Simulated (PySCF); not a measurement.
# Geometry relaxation, with input and output: C$_{2}$H$_{4}$F$_{2}$S

System: C$_{2}$H$_{4}$F$_{2}$S, SMILES FC(F)CS.
Method: PBE0-D3(BJ)/def2-SVP geometry optimisation from a GFN2-xTB Hessian, gas phase (PySCF 2.14.0).

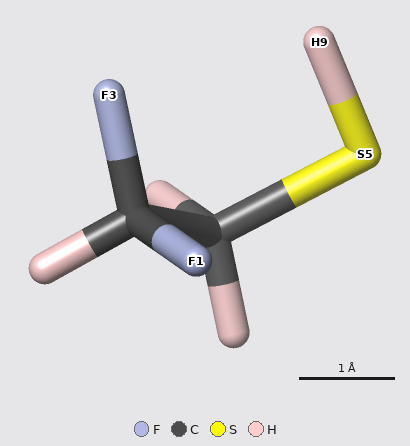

**Figure 1.** The starting structure (stick view, seen at a tilt; atoms are numbered from 1 in the order of the input). Bond lengths as drawn: C–C 1.52 Å, C–F 1.35 to 1.36 Å, C–H 1.09 to 1.10 Å, C–S 1.83 Å and H–S 1.33 Å.

Summary:

```csv
quantity,value
outcome,converged
total energy,−675.741214 hartree
hardware,"1 CPU thread, shared host"
wall time,18 s
peak memory,0.38 GiB
```

The input:
```
{"job": {"kind": "geom", "xc": "PBE0", "basis": "def2-SVP", "d3": "d3bj", "grid": 1, "maxiter": 40}, "charge": 0, "multiplicity": 1}
F     -1.042297     0.851312     1.230073
C     -0.846554     0.367096    -0.013258
F     -0.471024     1.420437    -0.781280
C      0.208255    -0.726370    -0.041204
S      1.824983    -0.182207     0.617601
H     -1.818725     0.011157    -0.393584
H      0.335935    -1.070721    -1.067516
H     -0.110934    -1.552176     0.592096
H      1.933924     0.887466    -0.168107
```

The first line tells a small driver script what to run in PySCF; the rest is the geometry in Å.

Launch command:
```bash
OMP_NUM_THREADS=1 python <driver script> task.json out
```

Log:
```
step      E/eV     max force
  0    -18387.82828   1.0217
  1    -18387.85080   0.3327
  2    -18387.84968   0.3030
  3    -18387.85464   0.0565
  4    -18387.85494   0.0356
  5    -18387.85497   0.0303
  6    -18387.85503   0.0064
```

Trajectory as extended XYZ (Å, eV, eV/Å), 7 frames, from step=0 to step=6:
```
9
Properties=species:S:1:pos:R:3:forces:R:3 step=0 energy=-18387.82828
F    -1.0423    0.8513    1.2301    0.0570  -0.2550   0.0030
C    -0.8466    0.3671   -0.0133    0.0090   0.2170   0.1770
F    -0.4710    1.4204   -0.7813    0.1430  -0.1850  -0.1090
C     0.2083   -0.7264   -0.0412    0.2910   0.9610   0.1890
S     1.8250   -0.1822    0.6176   -0.2320  -0.4860   0.3050
H    -1.8187    0.0112   -0.3936   -0.0470  -0.1200  -0.0630
H     0.3359   -1.0707   -1.0675   -0.1040  -0.2080  -0.2940
H    -0.1109   -1.5522    0.5921   -0.1340  -0.3080   0.1340
H     1.9339    0.8875   -0.1681    0.0190   0.3830  -0.3420
9
Properties=species:S:1:pos:R:3:forces:R:3 step=1 energy=-18387.85080
F    -1.1311    0.7747    1.2561    0.0580  -0.0320  -0.2110
C    -0.8571    0.3748   -0.0036   -0.0020  -0.0110   0.0430
F    -0.4419    1.4566   -0.7097   -0.0580  -0.0880   0.0900
C     0.2150   -0.6950   -0.0197   -0.0440   0.1410   0.0340
S     1.8140   -0.1459    0.6344    0.0180   0.2270  -0.2300
H    -1.7978    0.0097   -0.4644    0.0870   0.0420   0.0580
H     0.3235   -1.0766   -1.0457   -0.0110  -0.0230  -0.0060
H    -0.1088   -1.5274    0.6208   -0.0140  -0.0250  -0.0120
H     1.9977    0.8351   -0.2934   -0.0340  -0.2320   0.2360
9
Properties=species:S:1:pos:R:3:forces:R:3 step=2 energy=-18387.84968
F    -1.0438    0.8285    1.2357   -0.0530   0.1130   0.1630
C    -0.8429    0.3741   -0.0091    0.0610  -0.1510  -0.0900
F    -0.4540    1.4142   -0.7829    0.0080   0.1300  -0.0170
C     0.2155   -0.7007   -0.0357   -0.0690  -0.2810  -0.0900
S     1.8197   -0.1831    0.6186    0.0250  -0.0400   0.0910
H    -1.8043   -0.0001   -0.4040   -0.0440  -0.0090  -0.0220
H     0.3057   -1.0828   -1.0681    0.0080   0.0720   0.0960
H    -0.1181   -1.5436    0.5932    0.0370   0.0990  -0.0420
H     1.9356    0.8995   -0.1729    0.0260   0.0670  -0.0900
9
Properties=species:S:1:pos:R:3:forces:R:3 step=3 energy=-18387.85464
F    -1.0938    0.8008    1.2466    0.0090  -0.0150  -0.0270
C    -0.8513    0.3730   -0.0061    0.0020  -0.0010   0.0130
F    -0.4507    1.4393   -0.7405    0.0010  -0.0100   0.0090
C     0.2146   -0.6984   -0.0272   -0.0040   0.0540   0.0160
S     1.8156   -0.1605    0.6300   -0.0100   0.0300  -0.0220
H    -1.8015    0.0041   -0.4365    0.0110   0.0000   0.0050
H     0.3184   -1.0761   -1.0554   -0.0050  -0.0120  -0.0100
H    -0.1126   -1.5348    0.6070   -0.0050  -0.0100  -0.0050
H     1.9747    0.8586   -0.2432    0.0010  -0.0360   0.0200
9
Properties=species:S:1:pos:R:3:forces:R:3 step=4 energy=-18387.85494
F    -1.0965    0.7990    1.2469   -0.0040   0.0000   0.0120
C    -0.8532    0.3731   -0.0053    0.0030   0.0020  -0.0080
F    -0.4553    1.4406   -0.7387    0.0020   0.0050  -0.0020
C     0.2150   -0.6945   -0.0265   -0.0080  -0.0130   0.0050
S     1.8125   -0.1562    0.6359    0.0030   0.0270  -0.0230
H    -1.8017    0.0012   -0.4358   -0.0020   0.0000  -0.0030
H     0.3206   -1.0720   -1.0551    0.0020   0.0020   0.0010
H    -0.1126   -1.5341    0.6041    0.0010   0.0040  -0.0040
H     1.9847    0.8488   -0.2507    0.0020  -0.0260   0.0210
9
Properties=species:S:1:pos:R:3:forces:R:3 step=5 energy=-18387.85497
F    -1.1060    0.7921    1.2485    0.0010   0.0030  -0.0080
C    -0.8544    0.3736   -0.0050   -0.0080   0.0080   0.0010
F    -0.4541    1.4454   -0.7309   -0.0050  -0.0040   0.0050
C     0.2149   -0.6923   -0.0247    0.0040  -0.0260  -0.0150
S     1.8130   -0.1523    0.6343    0.0000  -0.0080   0.0160
H    -1.7998    0.0015   -0.4428    0.0040   0.0080   0.0020
H     0.3201   -1.0734   -1.0523    0.0020   0.0080   0.0080
H    -0.1115   -1.5309    0.6078    0.0000   0.0040   0.0000
H     1.9914    0.8423   -0.2600    0.0020   0.0080  -0.0100
9
Properties=species:S:1:pos:R:3:forces:R:3 step=6 energy=-18387.85503
F    -1.1058    0.7930    1.2486    0.0000   0.0020   0.0030
C    -0.8557    0.3735   -0.0047    0.0010  -0.0020  -0.0010
F    -0.4575    1.4449   -0.7319    0.0030   0.0030  -0.0010
C     0.2149   -0.6918   -0.0249    0.0000   0.0020   0.0010
S     1.8112   -0.1506    0.6383    0.0000   0.0020  -0.0020
H    -1.8014    0.0009   -0.4406   -0.0030   0.0000  -0.0030
H     0.3230   -1.0698   -1.0528    0.0000  -0.0010  -0.0030
H    -0.1113   -1.5317    0.6057   -0.0020  -0.0020   0.0010
H     1.9962    0.8377   -0.2628    0.0000  -0.0040   0.0050
```

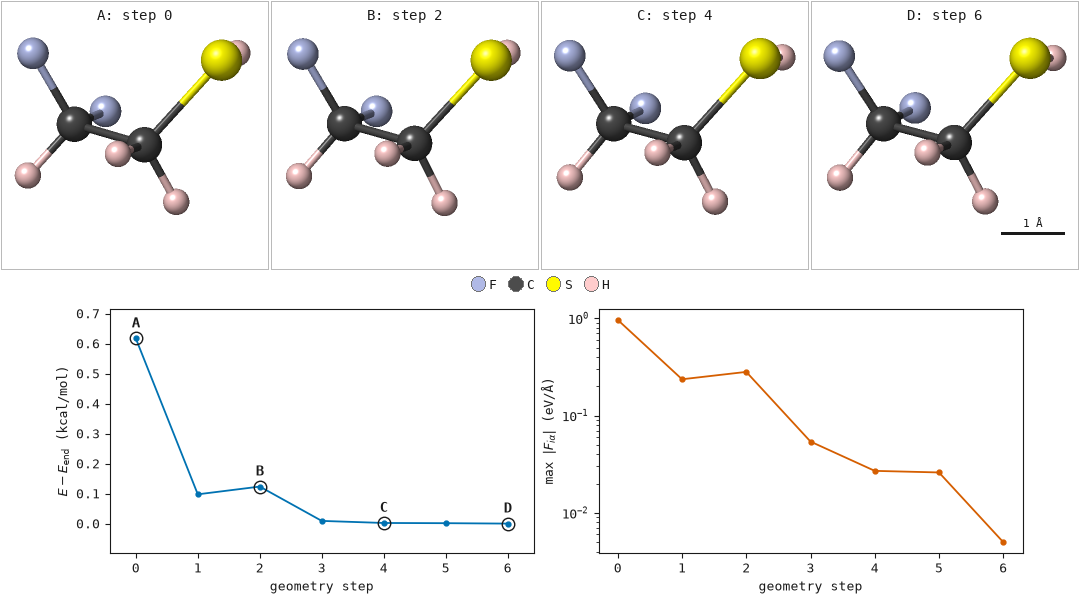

**Figure 2.** Frames of the relaxation (ball-and-stick view, seen at a tilt) above the curves, on which the letters mark them (steps are counted from 0).

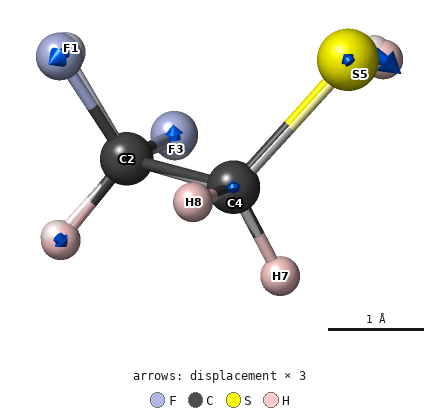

**Figure 3.** Start (faint) and end (solid) with the displacements as blue arrows, magnified 3 times (ball-and-stick view, seen at a tilt). The two geometries are laid on each other by the best rigid fit. H9 moves most after the best rigid fit: 0.12 Å. By element the largest moves are H 0.12 Å, F 0.09 Å, S 0.04 Å, C 0.04 Å. Distances before and after: S5–H9 1.332 → 1.350 Å, C4–S5 1.829 → 1.811 Å, C4–H7 1.090 → 1.101 Å, C2–C4 1.520 → 1.510 Å. Among the angles that change: H7–C4–H8 110.0° → 107.6°. Over 6 geometry steps the energy falls by 0.62 kcal/mol. The largest force component goes from 0.96 to 0.005 eV/Å. (Atoms are counted from 1 in the order of the input.)

Hardware used: one thread of Arm Neoverse V2. The machine was shared with other jobs.
